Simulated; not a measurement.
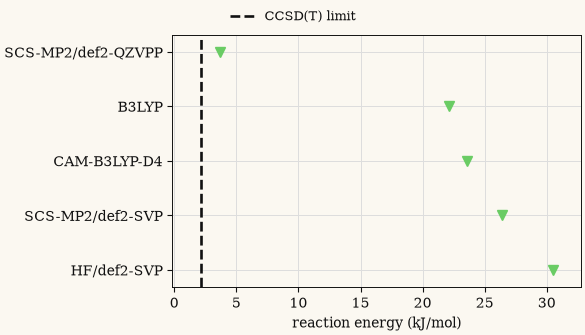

Electronic reaction energy of TiH₃O₃F ([OH][Ti]([OH])([OH])[F]) + HBr (Br) → TiH₃O₃Br ([OH][Ti]([OH])([OH])[Br]) + HF (F) (SMILES in brackets) at several levels (functionals in def2-TZVPP unless a basis is named), isolated molecules at PBE0-D4 triple-zeta geometries, minima by their frequencies, no zero-point or thermal terms. The line is frozen-core CCSD(T) at the basis limit (MP2 extrapolated from triple and quadruple zeta, plus CCSD(T) less MP2 in a smaller set). No dispersion term is added to B3LYP. The distance of SCS-MP2/def2-QZVPP, SCS-MP2/def2-SVP and HF/def2-SVP to the limit includes basis error. The limit lies 6.3 kJ/mol from CCSD(T)/def2-TZVPP, so the line itself is uncertain by a part of that.

### What range do the values span, the line included?

From 2.1 kJ/mol (CCSD(T) limit) to 30.5 kJ/mol (HF/def2-SVP).

### Give the values.

```
             level  kJ/mol  less CCSD(T) limit
SCS-MP2/def2-QZVPP     3.7                 1.6
             B3LYP    22.1                20.0
      CAM-B3LYP-D4    23.5                21.4
  SCS-MP2/def2-SVP    26.4                24.2
       HF/def2-SVP    30.5                28.4
     CCSD(T) limit     2.1                 0.0
```

Caveats: no scalar relativity up to krypton; outer-core shells are correlated without core-valence functions, which makes the correlated values less sure.
